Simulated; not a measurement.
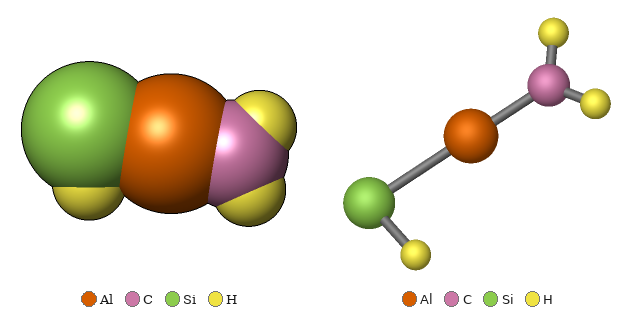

Both panels show the same species.

Describe the molecule.

It has 6 atoms: 1 carbon, 3 hydrogen, 1 aluminium and 1 silicon (CH₃AlSi). All atoms lie on one plane. Coordination: 1 Al linear; 1 C trigonal planar; 1 Si bent.

More results for the same structure follow; atom numbers are the same in all pictures, views and colours differ. The geometry was computed by an optimisation with PBE0-D4/def2-TZVP. No frequency run is at hand to confirm it as a minimum.

Electronic properties

No frequency run is at hand to confirm it as a minimum. Properties computed with RKS PBE0-D4/def2-TZVPP.

What does the calculation give?

- HOMO energy (Kohn–Sham orbital): −5.76 eV
- LUMO energy (Kohn–Sham orbital): −3.68 eV
- HOMO–LUMO gap: 2.08 eV

Dipole moment

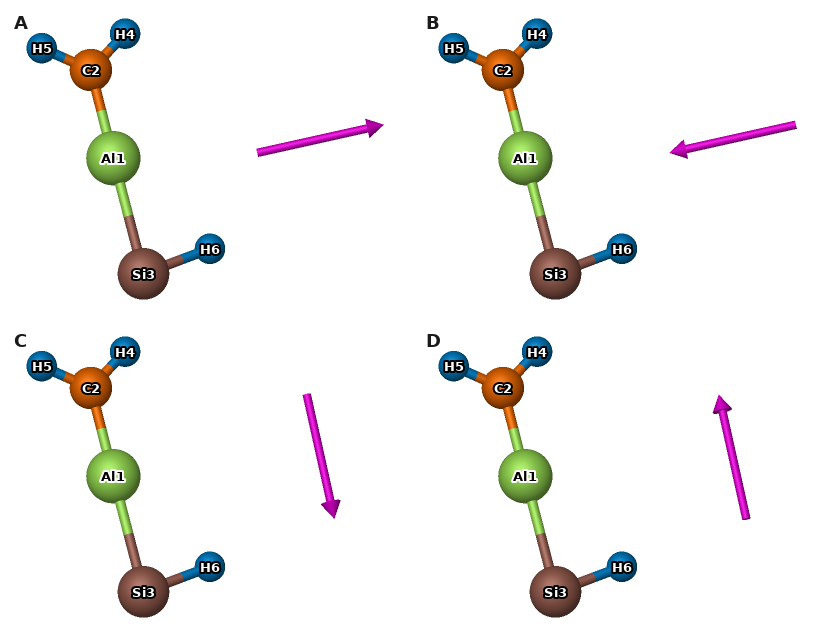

The same molecule four times, each with an arrow. No frequency run is at hand to confirm it as a minimum. Level of theory: RKS PBE0-D4/def2-TZVP.

Which arrow points along the dipole moment, from the negative to the positive end?

C. The dipole moment is 0.37 D; it points from the side of H4, H5 to the side of Si3 (the outermost atoms at the two ends).

Charges

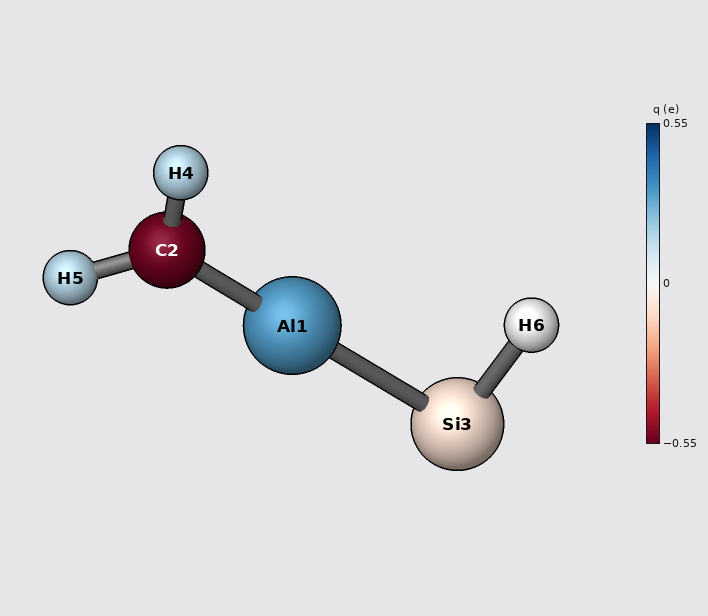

Atoms are coloured by their Mulliken charges. No frequency run is at hand to confirm it as a minimum. Properties computed with RKS PBE0-D4/def2-TZVP.

Which atom carries the highest charge (most positive or least negative)?

Al1 (0.31 e).

And the lowest?

C2 (−0.53 e).

List the Mulliken charges.

```tsv
atom	value (e)
Al1	0.31
C2	−0.53
Si3	−0.09
H4	0.15
H5	0.15
H6	0.00
```

Mulliken values depend strongly on the basis set and can even reverse the polarity of a bond.

Wall times with 6 atoms in the input: PBE0-D4/def2-TZVPP, 1.4 s; PBE0-D4/def2-TZVP, 20 s. They ran on 2 threads of Intel Xeon Platinum 8488C. Launch command: `dft run in.yaml --threads 2 --pin off --events-out ev --progress --plain --max-ram 4352MiB`. This isn't a like-for-like benchmark. The hosts were shared, so the times are rough. The program was a development build.
